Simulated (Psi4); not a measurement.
# MnCl2 (SMILES [Cl][Mn][Cl]): UPBE/def2-TZVP

Aim: the energy change on altering one bond length of MnCl2 at UPBE/def2-TZVP, from 2 runs. 

The calculation is run with Psi4 1.11.

2 further runs of the same task are left out: 1 that didn't finish, 1 set aside as unsound or not needed.

## (1) The system as given

The species is MnCl2 (3 atoms), meant as a sextet with charge 0. As SMILES, `[Cl][Mn][Cl]`. Geometry: a GFN2-xTB relaxation, a rough one for these elements and not checked as a minimum.

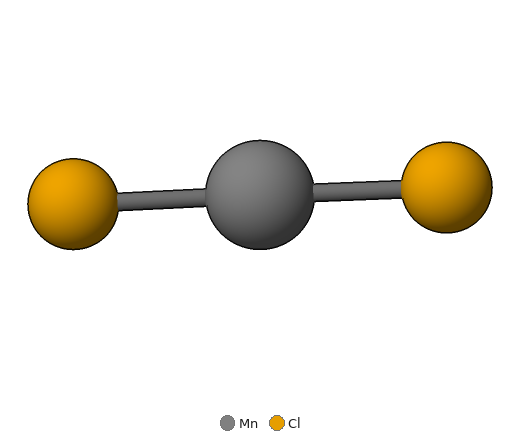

The structure, seen from a chosen angle (manganese grey, chlorine amber).

## (2) The energy at UPBE/def2-TZVP

job.json

```json
{
 "schema_name": "qcschema_input",
 "schema_version": 1,
 "molecule": {
  "schema_name": "qcschema_molecule",
  "schema_version": 2,
  "symbols": ["Mn", "Cl", "Cl"],
  "geometry": [-0.01135725, -0.00655735, -0.00054802, -0.02226097, -0.03125607, 3.73294609, 0.03361823, 0.03779452, -3.73239807],
  "molecular_charge": 0,
  "molecular_multiplicity": 6,
  "fix_symmetry": "c1",
  "fix_com": true,
  "fix_orientation": true
 },
 "driver": "energy",
 "model": {
  "method": "pbe",
  "basis": "def2-TZVP"
 },
 "keywords": {
  "reference": "uks",
  "puream": true,
  "e_convergence": 1e-09,
  "d_convergence": 1e-08,
  "scf_type": "pk",
  "dft_radial_points": 99,
  "dft_spherical_points": 590,
  "maxiter": 200
 }
}
```

The run is started by

```console
psi4 --qcschema job.json -n 1 --memory 1600MB
```

stdout:

```text
[...]
  Running in c1 symmetry.
[...]
  Nuclear repulsion =  266.409103870107060
[...]
  Multiplicity = 6
[...]
  Nalpha       = 32
  Nbeta        = 27
[...]
    Number of basis functions: 119
[...]
   @UKS iter   1: -2061.30565084099953    9.29530e+00   4.78665e-02 DIIS/ADIIS
[...]
   @UKS iter  22: -2070.93387173726114    0.00000e+00   8.10793e-09 DIIS
[...]
   @S^2 Observed:                8.760589787E+00
[...]
    Orbital Energies [Eh]
    ---------------------
    Alpha Occupied:
       1A   -234.206082     2A   -100.647925     3A   -100.647850
       4A    -26.914167     5A    -23.064363     6A    -23.064362
       7A    -23.057247     8A     -9.165349     9A     -9.165263
      10A     -6.982025    11A     -6.981939    12A     -6.981571
      13A     -6.981571    14A     -6.981485    15A     -6.981485
      16A     -3.127914    17A     -2.033665    18A     -2.033664
      19A     -2.028034    20A     -0.754902    21A     -0.735552
      22A     -0.399951    23A     -0.360062    24A     -0.360059
      25A     -0.314369    26A     -0.307846    27A     -0.307843
      28A     -0.301314    29A     -0.301314    30A     -0.256962
      31A     -0.231254    32A     -0.231251
[...]
  @UKS Final Energy: -2070.93387173726114
   => Energetics <=
    Nuclear Repulsion Energy =            266.4091038701070602
    One-Electron Energy =               -3388.9933060003854735
    Two-Electron Energy =                1159.8245377898290371
    DFT Exchange-Correlation Energy =    -108.1742073968117381
    Empirical Dispersion Energy =           0.0000000000000000
    VV10 Nonlocal Energy =                  0.0000000000000000
    Total Energy =                      -2070.9338717372611427
[...]
 Multipole Moments:
 ------------------------------------------------------------------------------------
     Multipole            Electronic (a.u.)      Nuclear  (a.u.)        Total (a.u.)
 ------------------------------------------------------------------------------------
 L = 1.  Multiply by 2.5417464519 to convert [e a0] to [Debye]
 Dipole X            :          0.0804805           -0.0908578           -0.0103774
 Dipole Y            :          0.0467987           -0.0527801           -0.0059814
 Dipole Z            :          0.0029770           -0.0043842           -0.0014072
 Magnitude           :                                                    0.0120601
[...]
```

The result, in JSON:

```text
{
 "driver": "energy",
 "model": {
  "method": "pbe",
  "basis": "def2-TZVP"
 },
 "success": true,
 "return_result": -2070.933871737261,
 "properties": {
  "calcinfo_nbasis": 119,
  "calcinfo_nmo": 119,
  "calcinfo_nalpha": 32,
  "calcinfo_nbeta": 27,
  "calcinfo_natom": 3,
  "nuclear_repulsion_energy": 266.40910387010706,
  "return_energy": -2070.933871737261,
  "scf_one_electron_energy": -3388.9933060003855,
  "scf_two_electron_energy": 1159.824537789829,
  "scf_xc_energy": -108.17420739681174,
  "scf_dipole_moment": [-0.010377355107448888, -0.00598135981381083, -0.0014071634462527252],
  "scf_total_energy": -2070.933871737261,
  "scf_iterations": 22
 }
}
```

Run time: 27 s. Hardware: 1 thread of Intel Xeon Platinum 8488C (Sapphire Rapids), shared host; peak memory 0.73 GiB.

## (3) The distorted shape: energy and gradient at UPBE/def2-TZVP

calc.py

```python
import psi4

psi4.set_memory('1600 MB')
psi4.set_num_threads(1)
psi4.set_output_file('psi4.out', False)

molecule = psi4.geometry("""
0 6
Mn    -0.025050    -0.022246     1.579591
Cl    -0.030820    -0.035316     3.555271
Cl     0.017790     0.020000    -1.975100
symmetry c1
""")

options = {'basis': 'def2-TZVP', 'reference': 'uks', 'puream': True, 'e_convergence': 1e-09, 'd_convergence': 1e-08, 'scf_type': 'pk', 'dft_radial_points': 99, 'dft_spherical_points': 590, 'maxiter': 200}
psi4.set_options(options)

E, wfn = psi4.gradient("pbe", return_wfn=True)
print('gradient / Eh bohr^-1')
print(E.np.round(6))
print(f'energy = {wfn.energy():.10f} Eh')
for k, v in sorted(psi4.core.scalar_variables().items()):
    print(f'{k:45s} {v:18.10f}')
```

The run is started by

```console
python calc.py
```

psi4.out:

```text
[...]
  Running in c1 symmetry.
[...]
  Nuclear repulsion =  204.741649044258850
[...]
  Multiplicity = 6
[...]
  Nalpha       = 32
  Nbeta        = 27
[...]
    Number of basis functions: 119
[...]
   @UKS iter   1: -2060.14704738716819    9.90840e+00   4.77019e-02 DIIS/ADIIS
[...]
   @UKS iter  25: -2070.84437189664231   -4.54747e-13   2.21098e-09 DIIS
[...]
   @S^2 Observed:                8.810652000E+00
[...]
    Orbital Energies [Eh]
    ---------------------
    Alpha Occupied:
       1A   -234.272811     2A   -100.703899     3A   -100.575979
       4A    -26.972844     5A    -23.123568     6A    -23.123563
       7A    -23.116947     8A     -9.220364     9A     -9.087565
      10A     -7.037896    11A     -7.036359    12A     -7.036359
      13A     -6.907013    14A     -6.902988    15A     -6.902986
      16A     -3.187616    17A     -2.094039    18A     -2.094032
      19A     -2.084794    20A     -0.796781    21A     -0.634503
      22A     -0.426698    23A     -0.395907    24A     -0.395904
      25A     -0.359946    26A     -0.359946    27A     -0.313368
      28A     -0.306022    29A     -0.306018    30A     -0.226661
      31A     -0.205485    32A     -0.205480
[...]
  @UKS Final Energy: -2070.84437189664231
   => Energetics <=
    Nuclear Repulsion Energy =            204.7416490442588497
    One-Electron Energy =               -3264.8682151646962666
    Two-Electron Energy =                1097.3162429740605148
    DFT Exchange-Correlation Energy =    -108.0340487502653986
    Empirical Dispersion Energy =           0.0000000000000000
    VV10 Nonlocal Energy =                  0.0000000000000000
    Total Energy =                      -2070.8443718966423148
[...]
 Multipole Moments:
 ------------------------------------------------------------------------------------
     Multipole            Electronic (a.u.)      Nuclear  (a.u.)        Total (a.u.)
 ------------------------------------------------------------------------------------
 L = 1.  Multiply by 2.5417464519 to convert [e a0] to [Debye]
 Dipole X            :          0.0967868           -0.0421992            0.0545876
 Dipole Y            :          4.0667630           -1.4271485            2.6396145
 Dipole Z            :          0.0000000           -0.0000000            0.0000000
 Magnitude           :                                                    2.6401789
[...]
  -Total Gradient:
     Atom            X                  Y                   Z
    ------   -----------------  -----------------  -----------------
       1        0.000901174397     0.099963327368     0.000000000001
       2       -0.000382644338    -0.067882749345    -0.000000000000
       3       -0.000517761300    -0.032072764185     0.000000000000
[...]
```

On the terminal:

```text
gradient / Eh bohr^-1
[[ 0.000901  0.099963  0.      ]
 [-0.000383 -0.067883 -0.      ]
 [-0.000518 -0.032073  0.      ]]
energy = -2070.8443718966 Eh
CURRENT ENERGY                                  -2070.8443718966
CURRENT REFERENCE ENERGY                        -2070.8443718966
DD SOLVATION ENERGY                                 0.0000000000
DFT FUNCTIONAL TOTAL ENERGY                     -2070.8443718966
DFT TOTAL ENERGY                                -2070.8443718966
DFT VV10 ENERGY                                     0.0000000000
DFT XC ENERGY                                    -108.0340487503
GRID ELECTRONS ALPHA                               31.9999998676
GRID ELECTRONS BETA                                26.9999998394
GRID ELECTRONS TOTAL                               58.9999997070
NUCLEAR REPULSION ENERGY                          204.7416490443
ONE-ELECTRON ENERGY                             -3264.8682151647
PCM POLARIZATION ENERGY                             0.0000000000
PE ENERGY                                           0.0000000000
SCF ITERATION ENERGY                            -2070.8443718966
SCF ITERATIONS                                     25.0000000000
SCF TOTAL ENERGY                                -2070.8443718966
TWO-ELECTRON ENERGY                              1097.3162429741
XC GRID RADIAL POINTS                              99.0000000000
XC GRID SPHERICAL POINTS                          590.0000000000
XC GRID TOTAL POINTS                           166484.0000000000
```

It took 40 s on 1 thread of Intel Xeon Platinum 8488C (Sapphire Rapids), shared host; peak memory 0.74 GiB.

## (4) Results

At UPBE/def2-TZVP:

| quantity | value |
| --- | --- |
| first shape: total energy | -2070.93387 Eh |
| first shape: dipole moment | 0.03 D |
| first shape: HOMO energy (highest over α and β) | -6.29 eV |
| first shape: LUMO energy (lowest over α and β) | -4.23 eV |
| first shape: ⟨S²⟩ | 8.761 |
| distorted shape: total energy | -2070.84437 Eh |
| distorted shape: dipole moment | 6.71 D |
| distorted shape: HOMO energy (highest over α and β) | -5.57 eV |
| distorted shape: LUMO energy (lowest over α and β) | -5.49 eV |
| distorted shape: ⟨S²⟩ | 8.811 |
| distorted shape: largest force on an atom | 5.141 eV/Å |
| energy change with the Mn1–Cl3 bond stretched from 1.975 to 3.555 Å | 2.435 eV |

**Reading.** With the Mn1–Cl3 bond stretched from 1.975 to 3.555 Å the energy rises by 2.44 eV (56 kcal/mol). The first shape isn't relaxed at this level, so the change isn't measured from a minimum.
